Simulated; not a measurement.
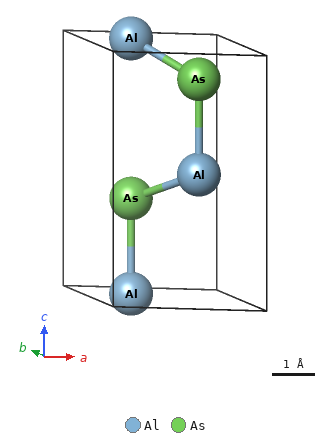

Figure 1. The structure (ball-and-stick view of the cell of the calculation, seen slightly off an axis).

## Single-point calculation of AlAs

System: AlAs (P6₃mc, 4 atoms in the cell).
Method: DFT, PBE, all-electron LAPW, scalar-relativistic, no spin polarisation.

It belongs to a series of runs on one base structure; here: wurtzite relaxed under pressure, LAPW.

### Input file
```yaml
crystal:
  lattice:
    - [3.8081525823, 0.0, 0.0]
    - [-1.9040762912, 3.2979568778, 0.0]
    - [0.0, 0.0, 6.2819438752]
  atoms:
    - { symbol: Al, position: [0.3333333333, 0.6666666667, 0.0013661605] }
    - { symbol: Al, position: [0.6666666667, 0.3333333333, 0.5013661605] }
    - { symbol: As, position: [0.3333333333, 0.6666666667, 0.3746338395] }
    - { symbol: As, position: [0.6666666667, 0.3333333333, 0.8746338395] }
kpoints:
  mp_grid: { grid: [9, 9, 5] }
scf:
  occupations: { method: fermi_dirac, width: 0.05 }
hamiltonian:
  xc: pbe
  pseudopotentials: { kind: all_electron, lapw: { basis_error: 0.0005 } }
output:
  forces: true
  stress: true
  eigenvalues: true
  populations: true
```

Machine: 1 thread of AMD EPYC (Zen 3), 24 GiB of memory available, shared host.

Launched with:
```bash
dft run input.yaml --threads 1 --pin off --max-ram 3584MiB --backend cpu --events-out ev --progress --plain --runs-dir out
```

### What the program printed
```
Al: projections on atomic orbitals take those of the free atom 1s2 2s2 2p6 3s2 3p1, of charge +0.00 (hamiltonian.pseudopotentials.projection_atoms)
As: projections on atomic orbitals take those of the free atom 1s2 2s2 2p6 3s2 3p6 3d10 4s2 4p3, of charge +0.00 (hamiltonian.pseudopotentials.projection_atoms)
LAPW: plane waves up to 9.133 Å⁻¹, error target 5.0e-4 eV per atom; small_component_spin mean_spin; Al in spheres of 1.089 Å, 11 of its electrons in bands, Dirac shells []; As in spheres of 1.249 Å, 23 of its electrons in bands, Dirac shells [] (how accurate: hamiltonian.pseudopotentials.lapw.basis_error, Limitations)
Engine: dft, x86_64-unknown-linux-gnu
Pseudopotentials: kind: all_electron
Pseudopotential: Al, LAPW, valence charge 11, lapw/all_electron/scalar/gaussian/Al, Koelling and Harmon's equation, gaussian nucleus
Pseudopotential: As, LAPW, valence charge 23, lapw/all_electron/scalar/gaussian/As, Koelling and Harmon's equation, gaussian nucleus
Functional definition: PBE
  parameter kappa = 0.804
  parameter beta = 0.06672455060314922
  exchange = pbe_x(kappa = kappa, mu = beta*pi^2/3)
  correlation = pbe_c(beta = beta)
Crystal: 4 atoms, lattice volume = 78.896 Å³
Basis set: ecut = 317.7950464186867 eV, 1039 PW (Γ), exchange–correlation at level 2
Bands: 41, of which v1, the nominal top of the filled ones, is band 34 counted from 1 (33 counted from 0)
Symmetry: 12 space group operations
Space group: P63mc (ITA 186), of the structure as read, at distance tolerance 4.3e-5 Å
k-points: 36 of 405 (time reversal used)
Non-local potential: Al, projectors of the file, none
Non-local potential: As, projectors of the file, none
Initial density: superposition of atomic densities (chi_scale 0.1, normalization cell, long waves kept (reshape's long-wave potential 0.00 eV rms))
Initial wavefunctions: plane waves of lowest kinetic energy (no species holds an atomic orbital)
Functional: x = pbe(κ = 0.804, μ = 0.2195149727645171), c = pbe(β = 0.06672455060314922)
iter 1 solved again at ethr=2.80e-3 eV; its pass at ethr=1.00e-1 eV (dr2=1.90e0 eV) is discarded
SCF iter   1: F=—  HF=-136264.633503 eV  |F-HF|=—  |Δ(HF+E_count)|=         —  Δρ=4.16e-2  dr2=1.91e0  ethr=2.80e-3  ⟨swp⟩=2.0  Hψ=9628  notcnv=0
preconditioner: auto → Resta (q_TF=auto, 2.662 Å⁻¹)  ε∞=3.5  [insulator: Δε(μ)=2.165 eV  Ē_g=10.509 eV  σ=0.050 eV  W_gap=1.00  n_scr=22 (ndim 8)  ℏωp=16.7 eV  f_vac=0.007  D(μ)=0.00/eV (n_scr^D=0)  ε∞_Penn≈3.5]
SCF iter   2: F=—  HF=-136264.275618 eV  |F-HF|=—  |Δ(HF+E_count)|=   3.58e-1  Δρ=2.43e-2  dr2=6.69e-1  ethr=2.80e-3  ⟨swp⟩=2.0  Hψ=4284  notcnv=0
iter 3 solved again at ethr=4.28e-5 eV; its pass at ethr=9.84e-4 eV (dr2=2.91e-2 eV) is discarded
SCF iter   3: F=—  HF=-136264.145076 eV  |F-HF|=—  |Δ(HF+E_count)|=   1.31e-1  Δρ=4.41e-3  dr2=2.91e-2  ethr=4.28e-5  ⟨swp⟩=2.0  Hψ=7313  notcnv=0
SCF iter   4: F=—  HF=-136264.148734 eV  |F-HF|=—  |Δ(HF+E_count)|=         —  Δρ=9.33e-4  dr2=8.93e-4  ethr=4.28e-5  ⟨swp⟩=2.0  Hψ=4225  notcnv=0
the basis was enlarged: its passes take 997.3 KiB over the memory plan, 1 of 1 planned eigensolver slots
SCF iter   5: F=—  HF=-136264.149338 eV  |F-HF|=—  |Δ(HF+E_count)|=   6.03e-4  Δρ=3.84e-4  dr2=1.34e-4  ethr=1.31e-6  ⟨swp⟩=3.0  Hψ=4309  notcnv=0
SCF iter   6: F=—  HF=-136264.149570 eV  |F-HF|=—  |Δ(HF+E_count)|=   2.32e-4  Δρ=9.36e-5  dr2=9.31e-6  ethr=1.98e-7  ⟨swp⟩=3.0  Hψ=4324  notcnv=0
SCF iter   7: F=—  HF=-136264.149581 eV  |F-HF|=—  |Δ(HF+E_count)|=   1.11e-5  Δρ=3.47e-5  dr2=1.14e-6  ethr=1.37e-8  ⟨swp⟩=3.0  Hψ=4306  notcnv=0
SCF iter   8: F=—  HF=-136264.149582 eV  |F-HF|=—  |Δ(HF+E_count)|=   4.88e-7  Δρ=1.54e-5  dr2=2.26e-7  ethr=1.67e-9  ⟨swp⟩=3.0  Hψ=4320  notcnv=0
SCF iter   9: F=-136264.149582 eV  HF=-136264.149582 eV  |F-HF|=2.39e-8  |Δ(HF+E_count)|=   4.85e-7  Δρ=4.14e-6  dr2=1.48e-8  ethr=3.33e-10  ⟨swp⟩=3.0  Hψ=4317  notcnv=0
SCF 1 converged in 9 iterations: F = -136264.149582 eV  dr2 = 1.48e-8
```

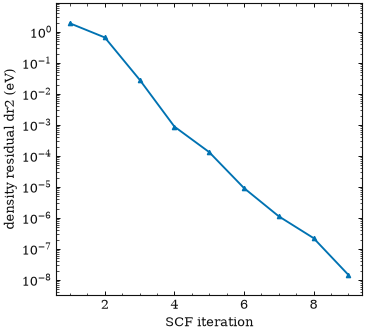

Figure 2. Convergence of the self-consistent field: density residual dr2 against the SCF iteration. The residual falls at every step.

```
SCF converged after 9 iterations
Free energy (F): -136264.149582 eV
Harris-Foulkes:  -136264.149582 eV  (|F-HF|=2.39e-8)
Internal energy: -136264.149582 eV  (E = F + TS)
E sigma→0 (E₀):  -136264.149582 eV
Fermi energy:    10.089585 eV
--- Per-component energies (eV) ---
  E_band       = -3591.347535
  E_kinetic    = 139060.959255
  E_xc         = -5583.959200
  E_electrostatic = -269741.149637  (all electrons and nuclei)
  E_smearing   = -0.000000  (= −TS)
  E_closure    = 0.000000  (closes the sum)
  E_atoms      = -136246.083673  (free atoms, spherical and without spin; not in F)
  Σ components = -136264.149582   (vs F -136264.149582, Δ=0.00e0)
  Basis errors (estimates in eV, not in F): energy 2.2e-4 per atom: plane waves 2.0e-4 (1.2e-4 summed), levels above the bands 7.3e-51, relativity 1.9e-8, radial functions 1.8e-5, core shells 2.8e-12; eigenvalues (radial functions only) 4.6e-7; not estimated: angular momenta, meshes, grids; target (lapw.basis_error) 5.0e-4; muffin-tin radii Al 1.089 Å, As 1.249 Å
--- Forces (eV/Å), atoms counted from 1 ---
  atom   1  Al    -0.00000000    -0.00000000    -0.00016566
  atom   2  Al     0.00000000     0.00000000    -0.00016566
  atom   3  As    -0.00000000    -0.00000000     0.00015594
  atom   4  As     0.00000000     0.00000000     0.00015594
  max |Σ_I F_I| component: 1.94e-5 eV/Å
--- Stress (GPa, compression-positive) ---
       16.924595      -0.000000       0.000000
       -0.000000      16.924595       0.000000
        0.000000       0.000000      16.930788
  P = ⅓ Tr σ = 16.9267 GPa (169.267 kbar)
--- Band table (eV; the first three rows and the last of 36) ---
  k-point 0: bands = ["-174.8274", "-174.8274", "-118.2045", "-118.2045", "-118.1995", "-118.1995", "-118.1995", "-118.1995", "-93.5234", "-93.5234", "-54.9842", "-54.9838", "-54.9827", "-54.9827", "-54.9826", "-54.9826", "-25.2783", "-25.2780", "-25.2746", "-25.2746", "-25.2738", "-25.2738", "-25.2596", "-25.2596", "-25.2584", "-25.2584", "-3.5920", "-1.8428", "2.8650", "8.1752", "8.1752", "9.0721", "9.2781", "9.2781", "11.5737", "12.4408", "13.4468", "13.4468", "13.9814", "15.1953", "15.1953"]
  k-point 1: bands = ["-174.8274", "-174.8274", "-118.2045", "-118.2045", "-118.1995", "-118.1995", "-118.1995", "-118.1995", "-93.5234", "-93.5234", "-54.9842", "-54.9838", "-54.9827", "-54.9827", "-54.9826", "-54.9826", "-25.2783", "-25.2780", "-25.2745", "-25.2745", "-25.2739", "-25.2739", "-25.2594", "-25.2594", "-25.2585", "-25.2585", "-3.4759", "-2.1020", "3.3679", "8.0285", "8.2617", "8.2617", "9.1481", "9.1481", "11.7163", "13.1942", "13.5212", "13.5212", "13.9358", "14.8796", "14.8796"]
  k-point 2: bands = ["-174.8274", "-174.8274", "-118.2045", "-118.2045", "-118.1995", "-118.1995", "-118.1995", "-118.1995", "-93.5234", "-93.5234", "-54.9841", "-54.9839", "-54.9827", "-54.9827", "-54.9826", "-54.9826", "-25.2782", "-25.2781", "-25.2743", "-25.2743", "-25.2741", "-25.2741", "-25.2591", "-25.2591", "-25.2588", "-25.2588", "-3.1406", "-2.6367", "4.6216", "6.2724", "8.5032", "8.5032", "8.8383", "8.8383", "12.1306", "12.7551", "13.7955", "13.7955", "14.2888", "14.2888", "15.4515"]
  k-point 35: bands = ["-174.8274", "-174.8274", "-118.2045", "-118.2045", "-118.1995", "-118.1995", "-118.1995", "-118.1995", "-93.5234", "-93.5234", "-54.9840", "-54.9840", "-54.9829", "-54.9829", "-54.9829", "-54.9829", "-25.2769", "-25.2769", "-25.2737", "-25.2737", "-25.2737", "-25.2733", "-25.2587", "-25.2585", "-25.2585", "-25.2583", "-1.2743", "-1.2743", "3.4114", "3.4114", "4.9402", "5.4728", "7.5746", "7.5746", "12.4068", "12.4068", "12.9779", "14.6847", "16.7570", "16.7570", "16.9655"]
--- Löwdin populations: 4 sites ---
  site symbol       q [e]
     0     Al     12.6561
     1     Al     12.6561
     2     As     33.2862
     3     As     33.2862
  spilling = 0.001254 (of n_electrons = 92.000000)
```

### File populations.tsv
```
# site	symbol	l	j	q
# orbitals = lowdin
# n_electrons = 92.000000
# spilling = 0.001254
# projection_atom_Al: 1s2 2s2 2p6 3s2 3p1
# projection_atom_As: 1s2 2s2 2p6 3s2 3p6 3d10 4s2 4p3
0	Al	0_1S	-	1.999816
0	Al	0_2S	-	1.983507
0	Al	0_3S	-	0.847389
0	Al	1_2P	-	5.994977
0	Al	1_3P	-	1.830447
1	Al	0_1S	-	1.999816
1	Al	0_2S	-	1.983507
1	Al	0_3S	-	0.847389
1	Al	1_2P	-	5.994977
1	Al	1_3P	-	1.830447
2	As	0_1S	-	1.999980
2	As	0_2S	-	1.999033
2	As	0_3S	-	1.979598
2	As	0_4S	-	1.376012
2	As	1_2P	-	5.999984
2	As	1_3P	-	5.995262
2	As	1_4P	-	3.940173
2	As	2_3D	-	9.996155
3	As	0_1S	-	1.999980
3	As	0_2S	-	1.999033
3	As	0_3S	-	1.979598
3	As	0_4S	-	1.376012
3	As	1_2P	-	5.999984
3	As	1_3P	-	5.995262
3	As	1_4P	-	3.940173
3	As	2_3D	-	9.996155
```

### Key numbers

- outcome: converged
- space group (tolerance 0.01 Å): P6₃mc (186)
- electrons in bands (core shells apart): 68
- free energy: −136264.1496 eV
- Fermi energy: 10.090 eV
- pressure: 16.93 GPa
- largest force (length of the vector): under 0.001 eV/Å
- wall time: 59 s
- peak memory: 0.51 GiB

The cell is under a pressure of 16.9 GPa at this level, so it is not at its equilibrium volume.
